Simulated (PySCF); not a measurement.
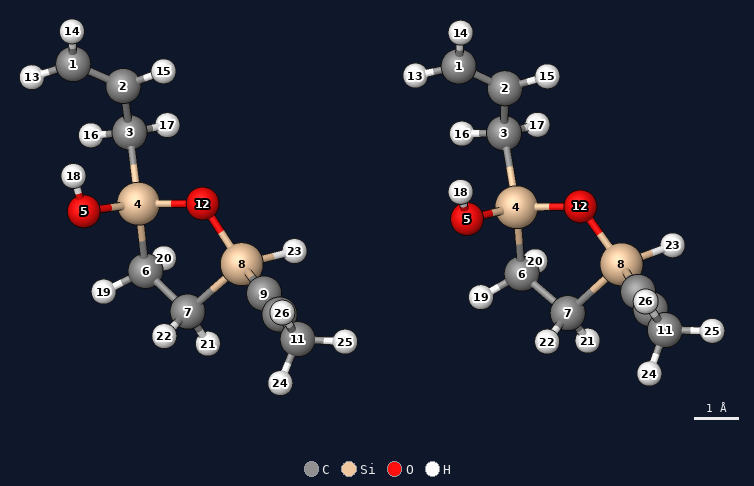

Two geometries of C8H14O2Si2, drawn at one scale. One is the start of a relaxation, the other its converged end. A ball-and-stick model, seen from a free direction.

All numbers below come from PBE0-D3(BJ)/def2-SVP geometry optimisation, gas phase (PySCF). 

Question: Which geometry has the lower energy?

Answer: The left one is the relaxed one. The start comes from GFN2-xTB. Its atoms were then displaced at random by about 0.01 Å. The energy falls by 0.387 eV in 11 geometry steps. The largest move after the best rigid fit is that of an H atom, 0.53 Å. By element the largest moves are H 0.53 Å, C 0.31 Å, O 0.23 Å, Si 0.14 Å. Near-neighbour distances that change, for instance: C–Si 1.949 → 1.882 Å, O–Si 1.614 → 1.679 Å, O–Si 1.605 → 1.660 Å, C–H 1.069 → 1.102 Å. Among the angles between lasting bonds that change: Si–O–H 120.5° → 113.5°, C–Si–H 114.2° → 108.5°, C–Si–O 108.2° → 111.8°. Cost: 10 min on 2 threads of Intel(R) Xeon(R) Platinum 8175M CPU @ 2.50GHz, on a shared host.
